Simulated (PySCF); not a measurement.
## A study: C6H8, SMILES `C1=CC=CCC1`

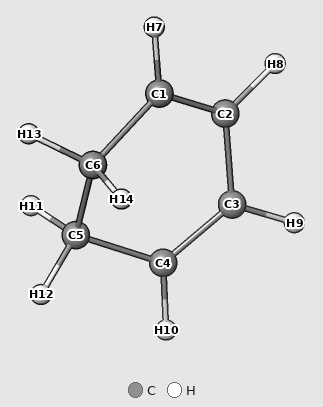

The molecule, with its atoms numbered as below. No frequency check shows the geometry to be a minimum.

Coordinates in Å:

```
C1      -0.1121    1.4062    0.0642
C2      -1.2506    0.7180    0.1070
C3      -1.2506   -0.7180   -0.1070
C4      -0.1121   -1.4062   -0.0642
C5       1.1866   -0.7227    0.2492
C6       1.1866    0.7227   -0.2492
H7      -0.0935    2.4788    0.1903
H8      -2.1972    1.2044    0.2913
H9      -2.1972   -1.2044   -0.2913
H10     -0.0935   -2.4788   -0.1903
H11      1.3240   -0.7375    1.3380
H12      2.0228   -1.2690   -0.1904
H13      2.0228    1.2690    0.1904
H14      1.3240    0.7375   -1.3380
```

### 1. Excited states

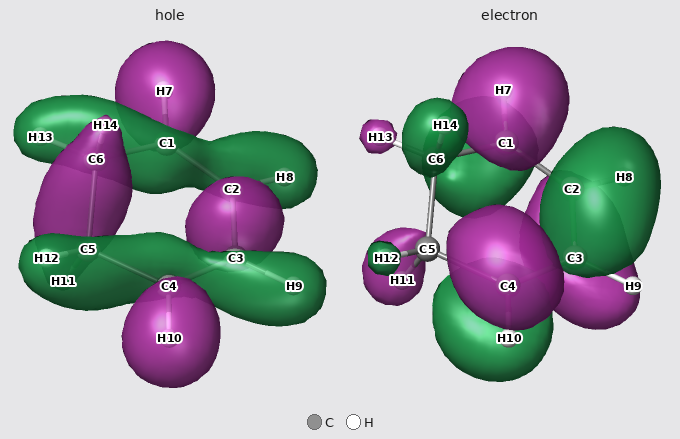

Leading natural transition orbital pair of S₃ (TDA singlet states); the surfaces enclose about 85 % of each orbital's density.

PySCF calculation, BHandHLYP/def2-SVP, gas phase; geometry: GFN2-xTB. Without diffuse functions Rydberg states are missing, so the states' numbers hold for this basis only.

Question: Give its energy and the atoms that hole and electron lie on.

Answer: 7.38 eV (168 nm), f = 0.006; the leading pair carries 98 %; hole on C1, C2, C3, C4, C5 and C6 (12 % each) and H7 and H10 (8 % each), electron on C1 and C4 (22 % each) and C2 and C3 (16 % each); their centroids lie 0.3 Å apart. In canonical orbitals it is mainly HOMO−2 → LUMO (95 %). The HOMO–LUMO gap is 7.54 eV.

### 2. Removing or adding an electron

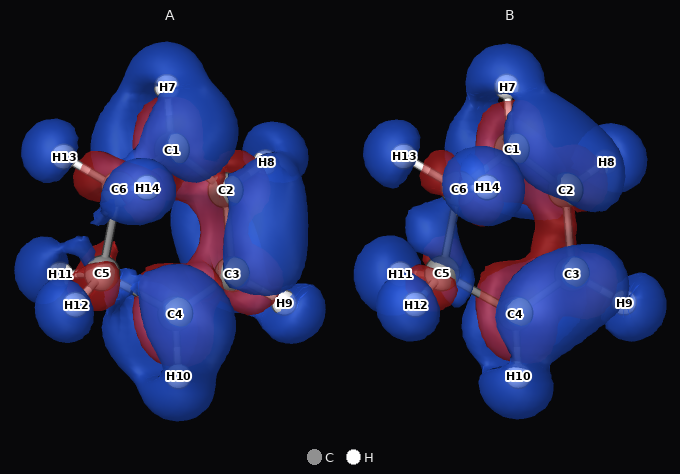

The two Fukui functions at ±0.015 e/Å³ (blue positive, red negative).

PySCF calculation, BP86/cc-pVDZ, gas phase; geometry: GFN2-xTB.

Question: Which panel is f⁻ (electron removed) and which f⁺ (electron added)?

Answer: A is f⁺, B is f⁻. f⁻ (Hirshfeld-condensed) is largest on C1 and C4 (0.14 each) and C2 and C3 (0.11 each); the vertical ionisation energy is 8.05 eV. f⁺ (Hirshfeld-condensed) is largest on C1 and C4 (0.14 each) and C2 and C3 (0.10 each); the vertical electron affinity is −1.35 eV (the stability of the anion's solution wasn't checked; negative, but this basis has no diffuse functions, so it doesn't show that the anion is unbound).

Question: What chemical potential and hardness follow from the two energies?

Answer: μ = −(I + A)/2 = −3.35 eV and η = I − A = 9.40 eV.

### 3. Stretching a bond

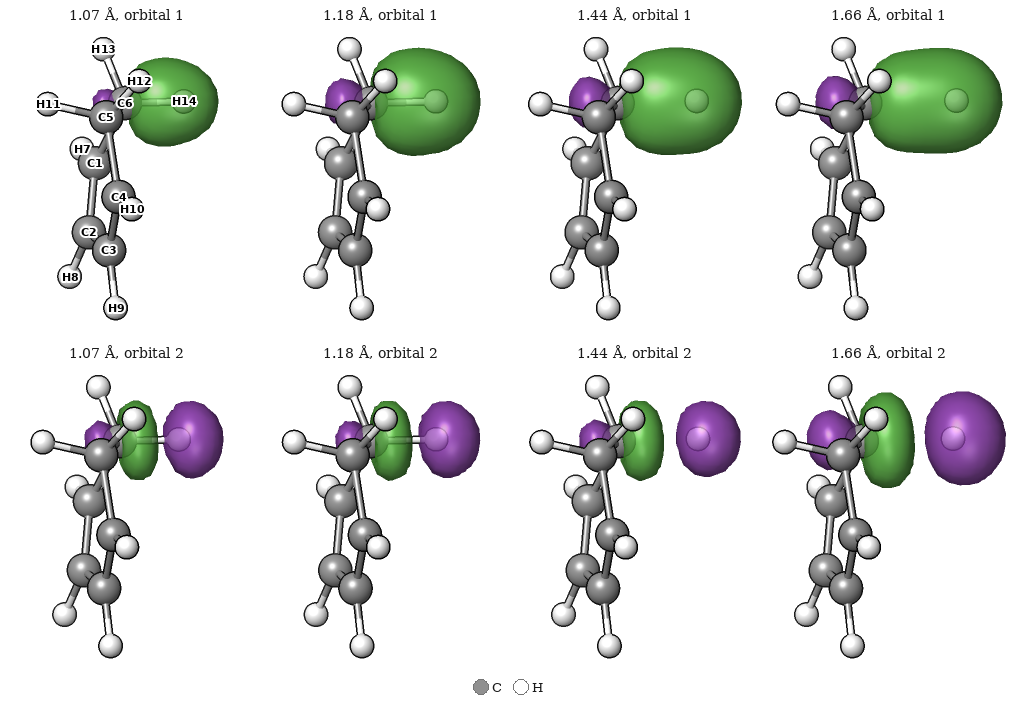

Rigid stretch of the C6–H14 bond. The two CASSCF(2,2) natural orbitals nearest half filling (orbital 1 the more occupied).

Method: 6-31G* basis; geometry: GFN2-xTB; program: PySCF.

Question: How do the occupations change along the stretch?

Answer: 1.07 Å: 1.98 and 0.02; 1.18 Å: 1.98 and 0.02; 1.44 Å: 1.95 and 0.05; 1.66 Å: 1.91 and 0.09. At the longest distance computed (3.00 Å) they are 1.30 and 0.70, and the effective number of unpaired electrons is 1.6.

UHF's ⟨S²⟩ passes 1 along the scan (up to 1.45), so it also polarises electrons outside the stretched bond; its energy lowering isn't due to that bond alone.

UHF already breaks spin symmetry near equilibrium here (⟨S²⟩ = 0.42 at 1.07 Å), for reasons apart from this bond.

Question: How much energy does the stretch cost?

Answer: By CASSCF, 3.9 eV from the lowest point of the scan (1.07 Å) to 3.00 Å; RHF gives 6.6 eV from its own lowest point. The fragments aren't relaxed and dynamic correlation is missing, so this isn't a bond dissociation energy.

Run times: 3 timed runs behind this (inputs of 14 atoms) took 2.3 to 4.4 min of wall time each, on one thread of Intel Xeon 6975P-C (Granite Rapids). The hosts were shared with other jobs.
